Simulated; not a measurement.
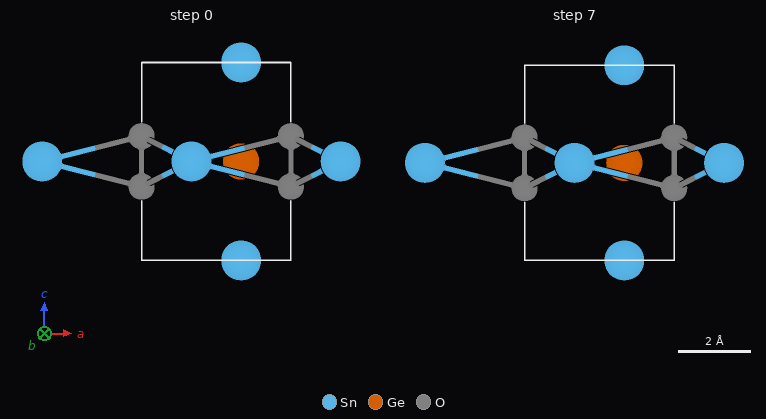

The structure of solid Sn2GeO2 (a generated structure, set up in P-6m2) before (left) and after (right) a relaxation, at one scale.

Style: ball-and-stick. Shown: the cell of the calculation, along the b axis.

All numbers below come from an electronic-structure code, DFT PBE, scalar-relativistic, plane waves, PAW. (plane-wave cutoff 420 eV; k-point mesh 12 × 12 × 8; occupations gaussian; smearing width 0.1 eV; no spin polarisation; cell and atoms relaxed; force threshold 0.01 eV/Å; at most 80 steps)

Question: Summarise the run.

Answer: The largest moves relative to the cell, 0.012 Å, are those of O atoms. Sn and Ge stay in place. Cell: a = b 4.794 → 4.805 Å (+0.2 %), c 5.508 → 5.429 Å (−1.4 %). Volume −1.0 %. Some distances before and after: O–Sn 2.855 → 2.862 Å. The space group stays P-6m2 (No. 187). Over 4 accepted moves (7 points after the start) the energy falls by 1.5 meV per atom. Largest force component: 0.036 eV/Å at the start, under 0.0001 eV/Å at the end. Pressure: −0.29 GPa at the start and 0.00 GPa at the end. The line search rejected the trial step at point 3 of the run, counted from 0. At 2 points the geometry stayed and the basis and grid were re-selected for the new cell (energy shift of 0.2 meV per atom at most each time).

The PBE cell relaxation behind this (5 atoms in its input) took 5.4 min (wall time) on one thread of Arm Neoverse V1, with a peak memory of 0.55 GiB. Command: `dft run input.yaml --threads 1 --pin off --max-ram 2560MiB --backend cpu --events-out ev --progress --plain --runs-dir out`. The host was shared, and the program was a development build.
